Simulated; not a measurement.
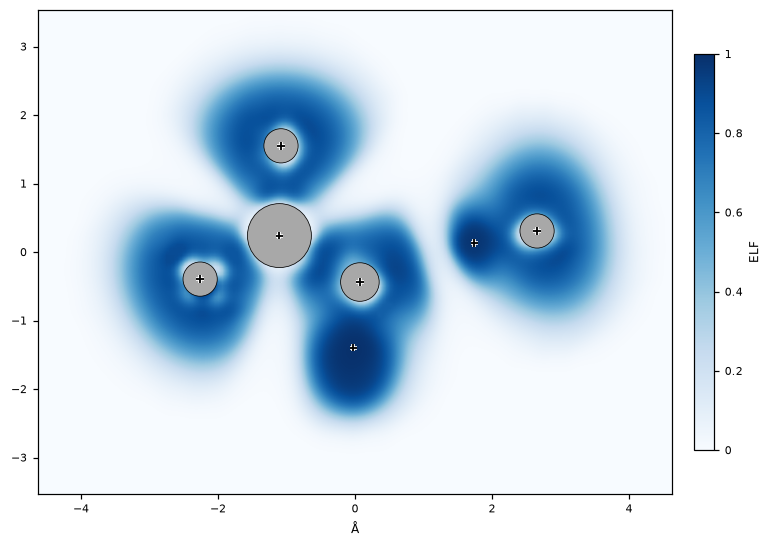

The ELF on a plane through atoms (crosses mark nuclei in the plane; grey discs cover the cores).

These are results of RKS PBE0-D4/def2-TZVPP, not measurements.

Candidates:
A. CH6ClNSi···HCl
B. AlAsH4···CH4
C. BF2HO···HF

### Which system is this?

Candidate C: BF2HO···HF on the molecular plane, which holds B, F, H and O. O6···H5 (1.77 Å): the ELF dips to about 0.15 between them: by its geometry a hydrogen bond between the two molecules, with no shared pair. B–F (1.31 Å): the ELF peaks at about 0.85 between the atoms (a polar covalent bond).

Run times: 3 timed runs behind this (PBE0-D4/def2-TZVPP; inputs of 7 to 12 atoms) took 1.1 to 2.8 s of wall time each, on 4 to 8 threads of Arm Neoverse V2. The hosts were shared, and the program was a development build.
